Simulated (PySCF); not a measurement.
# C3H7Si (SMILES [SiH2]C1CC1) (doublet): what the fields show

```xyz
11

Si    1.8388    0.4150    0.1350
C     0.0189    0.3014    0.5761
C    -1.0089    0.2127   -0.5241
C    -0.7369   -0.9745    0.3375
H     2.2004   -0.4541   -0.9783
H     2.2956    1.7893   -0.0292
H    -0.2944    0.8666    1.4475
H    -1.9446    0.7379   -0.3964
H    -0.6665    0.1900   -1.5484
H    -0.2084   -1.8094   -0.1001
H    -1.4885   -1.2723    1.0544
```

Geometry: GFN2-xTB.

The calculation used PySCF, UKS B3LYP, pcH-1 on C H Si, non-relativistic, mean-field spin-orbit, GIAO.

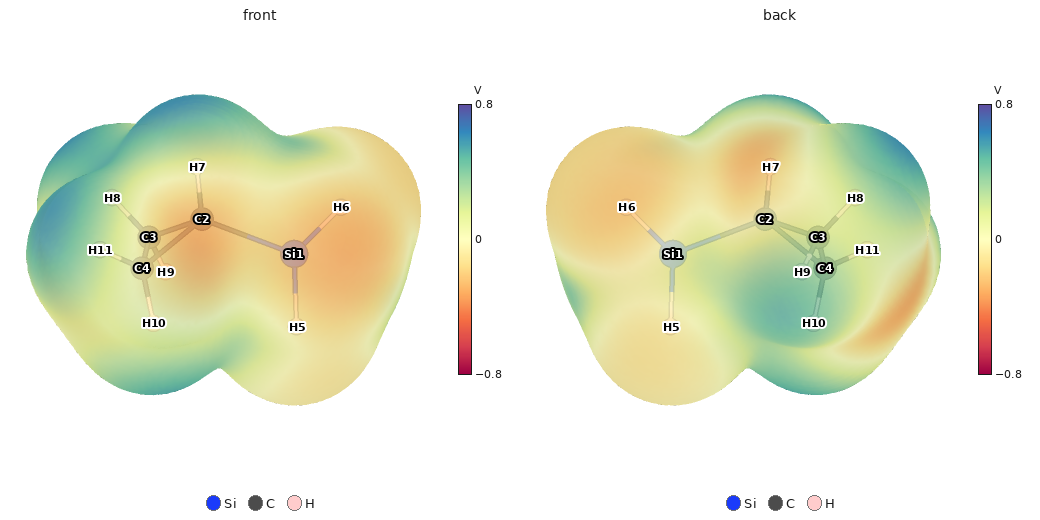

Figure 1. The electrostatic potential painted on the density surface at 0.001 e/bohr³, seen from the front and from behind; red is negative and blue positive.

Describe the electrostatic potential map.

Answer. The most negative region (about −0.3 V, or −7 kcal/mol for a unit charge) lies over C2, C3 and C4, the most positive (about +0.6 V, or +14 kcal/mol for a unit charge) over H7, H8 and H11.

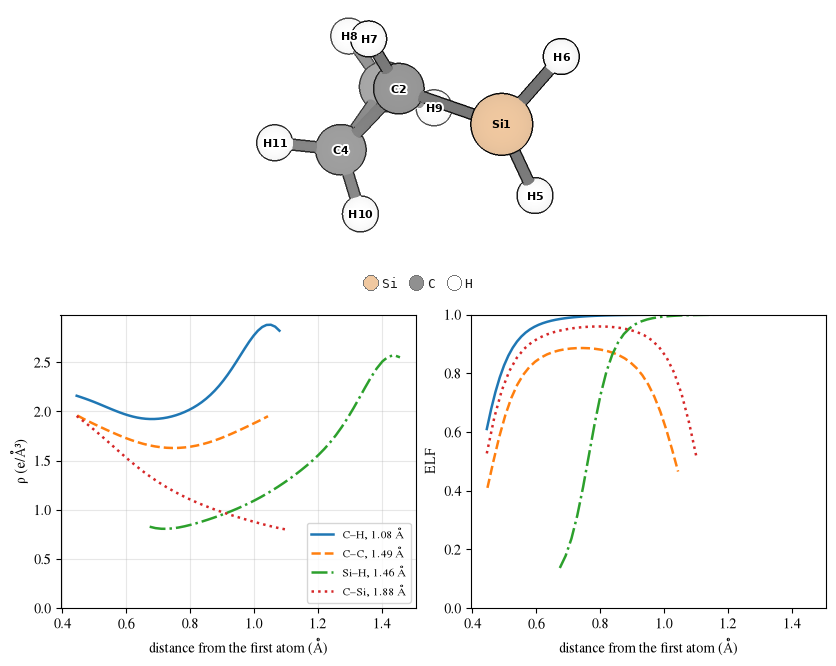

Figure 2. Total electron density and electron localisation function along straight lines between neighbouring atoms. The curves leave out the atomic cores. The structure is drawn too.

Compare the contacts.

Answer. C–H (1.08 Å): ρ at the midpoint is about 2 e/Å³; the ELF climbs to about 1 towards the hydrogen, as it does in any bond to H: an ordinary covalent bond to hydrogen.
C–C (1.49 Å): ρ at the midpoint is about 1.6 e/Å³; the ELF peaks at about 0.90 between the atoms, as expected for localised, covalent bonding.
Si–H (1.46 Å): ρ is about 0.81 e/Å³ halfway; the ELF climbs to about 1 towards the hydrogen.
C–Si (1.88 Å): the density is about 0.94 e/Å³ at the midpoint; the ELF peaks at about 0.95 between the atoms: a covalent bond.

Time and hardware: the PySCF run behind this (11 atoms in its input) took 23 s of wall time on one thread of Arm Neoverse V1, with a peak memory of 0.56 GiB. The host was shared with other jobs, which can slow a run.
